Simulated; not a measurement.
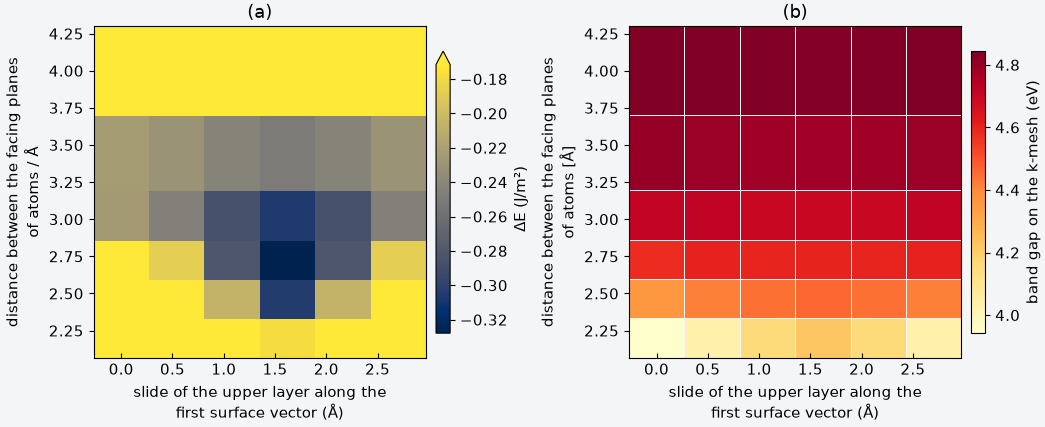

A bilayer of two HfO₂ sheets of the 1T type (6 atoms in the cell). The upper layer of a bilayer is slid along a line and lifted, both layers rigid. The first coordinate is: slide of the upper layer along the first surface vector, from O6 above O2; the second: distance between the facing planes of atoms. The grid has 6 × 6 points; 24 points were computed and 12 follow by symmetry. Points are written as (first, second). Energies: J/m², counted from the two layers apart. Theory: DFT PBE+D3(BJ), scalar-relativistic, plane waves, PAW. Settings: cutoff 420 eV, k-mesh 9×9×1, gaussian smearing 0.05 eV, no spin polarisation.

Panel (a) is the energy; panel (b) is the computed band gap on the k-mesh, in eV.

In the figure: one coloured cell a grid point, one colour for all values above the top of the scale.

### How does the band gap on the k-mesh vary over the map, and what is it at the lowest grid point?

It runs from 3.94 eV at (0.00 Å, 2.20 Å) to 4.84 eV at (0.00 Å, 4.00 Å). At the lowest grid point, (1.62 Å, 2.72 Å), it is 4.60 eV.

PAW datasets: the set soft_1.

Cost: the run behind this (6 atoms in its input) needed 13 min of wall time on one thread of Arm Neoverse V2. Command: `dft run input.yaml --threads 1 --pin off --max-ram 3072MiB --backend cpu --events-out ev --progress --plain --runs-dir out`. The host was shared, so the time is rough. The program was a development build.
